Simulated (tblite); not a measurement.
## Geometry relaxation, with input and output: C17H36Si13 (part 5 of 5)

The same run, continued: C17H36Si13; GFN2-xTB geometry optimisation, gas phase (tblite 0.8.0). 

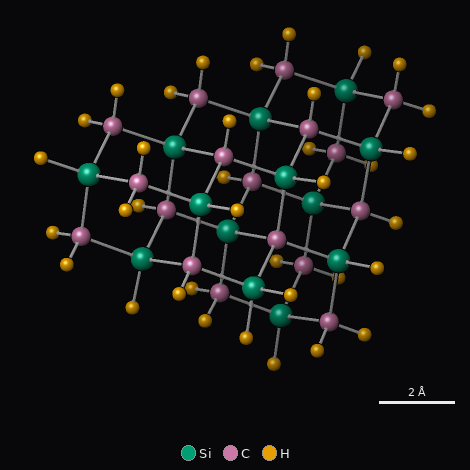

Figure 1. The geometry at step 32 of the log (ball-and-stick view, seen at a tilt).

## Trajectory as extended XYZ, continued
```
66
Properties=species:S:1:pos:R:3:forces:R:3 step=32 energy=-2100.35146
Si   -2.9026    1.2487   -0.3979   -0.0040   0.0010   0.0020
Si   -0.6898   -0.9601   -0.4052    0.0010  -0.0010  -0.0120
Si   -2.9206   -0.9665   -2.6198    0.0030  -0.0010   0.0000
Si   -0.6853    1.2427   -2.6108   -0.0050  -0.0100   0.0060
C    -1.8160    0.1519   -3.6801   -0.0030  -0.0020   0.0000
C    -1.8290   -2.0313   -1.4973   -0.0030  -0.0040   0.0000
C    -3.9886    0.1391   -1.5079   -0.0060  -0.0030  -0.0040
Si   -0.6967    1.2502    1.8201    0.0010   0.0070  -0.0010
C    -1.7759    0.1645    0.6894    0.0050  -0.0050   0.0010
Si   -0.6853    3.4551   -0.4001   -0.0010   0.0020   0.0120
C    -1.7608    2.3277   -1.4809    0.0020   0.0070   0.0010
Si   -2.9167    3.4715    1.8229    0.0120  -0.0010   0.0010
C    -1.7984    4.5272    0.7119   -0.0040  -0.0040   0.0020
C    -1.8128    2.3656    2.8973   -0.0020   0.0020  -0.0050
C    -3.9839    2.3600    0.7176    0.0040   0.0090   0.0070
Si    1.5044    1.2369   -0.4099   -0.0040   0.0000  -0.0010
Si    3.7227   -0.9550   -0.3955    0.0040  -0.0040   0.0110
Si    1.5261   -0.9468   -2.5997    0.0050   0.0060   0.0030
C     2.5934   -2.0335   -1.4756    0.0040   0.0000  -0.0010
C     0.4135    0.1405   -1.5191    0.0060   0.0020   0.0000
Si    1.5232   -3.1736   -0.3954    0.0080  -0.0020   0.0070
C     4.7988   -2.0634    0.7170    0.0020  -0.0080   0.0120
Si    1.5130   -0.9682    1.8182    0.0070  -0.0050  -0.0040
C     2.5889    0.1207    0.6800    0.0030   0.0120   0.0000
C     2.6322   -2.0771    2.9008    0.0080  -0.0080  -0.0020
C     0.4330   -2.0545    0.6823   -0.0090   0.0000  -0.0030
C     0.4077    0.1397    2.9010    0.0010  -0.0010  -0.0010
Si    3.7437   -3.1808    1.8303    0.0020   0.0000   0.0030
C     2.6322   -4.2444    0.7211    0.0100   0.0010   0.0100
C     0.3878    2.3227    0.6767    0.0080   0.0040   0.0010
H    -3.7788   -1.8169   -3.4841   -0.0090  -0.0010   0.0020
H     0.1399    2.1051   -3.4990    0.0070  -0.0010   0.0050
H    -2.4311    0.7743   -4.3252   -0.0050   0.0050   0.0110
H    -1.2013   -0.4559   -4.3379   -0.0060  -0.0030   0.0010
H    -2.4489   -2.6708   -0.8742   -0.0100  -0.0020  -0.0040
H    -1.2172   -2.6933   -2.1025   -0.0130  -0.0050  -0.0060
H    -4.6398   -0.4759   -0.8919   -0.0070   0.0010   0.0000
H    -4.6425    0.7563   -2.1187   -0.0040   0.0020  -0.0040
H    -2.4047   -0.4694    1.3141   -0.0010  -0.0020   0.0020
H     0.1548    4.3513   -1.2362    0.0030  -0.0080  -0.0030
H    -2.3856    2.9581   -2.1131    0.0020   0.0020  -0.0100
H    -3.7735    4.3390    2.6723    0.0070  -0.0110  -0.0060
H    -2.4080    5.1823    0.0945    0.0030  -0.0030   0.0030
H    -1.1805    5.1775    1.3262   -0.0060  -0.0040  -0.0040
H    -2.4285    1.7530    3.5515    0.0060   0.0050  -0.0020
H    -1.1981    2.9829    3.5481   -0.0070  -0.0040  -0.0020
H    -4.6346    1.7446    1.3340   -0.0020   0.0030  -0.0060
H    -4.6381    2.9747    0.1042   -0.0010  -0.0030   0.0000
H     2.3755    2.1148   -1.2422   -0.0010  -0.0040   0.0020
H     4.6175   -0.1177   -1.2349    0.0040   0.0120  -0.0090
H     2.3871   -0.1159   -3.4677    0.0090   0.0070  -0.0020
H     0.7590   -1.8220   -3.5148   -0.0050  -0.0020  -0.0040
H     3.2217   -2.6569   -2.1111   -0.0010  -0.0010  -0.0060
H     0.7123   -4.0934   -1.2359   -0.0070  -0.0070  -0.0120
H     5.4520   -2.6749    0.0990   -0.0020   0.0020   0.0010
H     5.4511   -1.4445    1.3280    0.0010   0.0010   0.0000
H     3.2135    0.7599    1.3033    0.0030   0.0060   0.0060
H     3.2463   -1.4596    3.5523   -0.0050   0.0020  -0.0030
H     2.0217   -2.6946    3.5556   -0.0020   0.0040  -0.0040
H    -0.1989   -2.6875    1.3045   -0.0070  -0.0040   0.0020
H    -0.2056   -0.4725    3.5570    0.0000   0.0020   0.0020
H     1.0272    0.7537    3.5498   -0.0020  -0.0010   0.0050
H     4.6096   -4.0397    2.6785   -0.0090   0.0120  -0.0010
H     3.2449   -4.8994    0.1064    0.0000   0.0030   0.0020
H     2.0123   -4.8945    1.3337    0.0040  -0.0030  -0.0030
H     1.0285    2.9485    1.2967    0.0060   0.0060   0.0040
```

## Summary

```tsv
quantity	value
outcome	converged
total energy	−2100.3515 eV
HOMO	−9.32 eV
LUMO	−4.95 eV
point group	C1
dipole moment	1.26 D
wall time	8.1 s (CPU time 9.9 s)
peak memory	0.14 GiB
```

Hardware: 4 threads of Intel Xeon 6975P-C. The host was shared with other jobs.
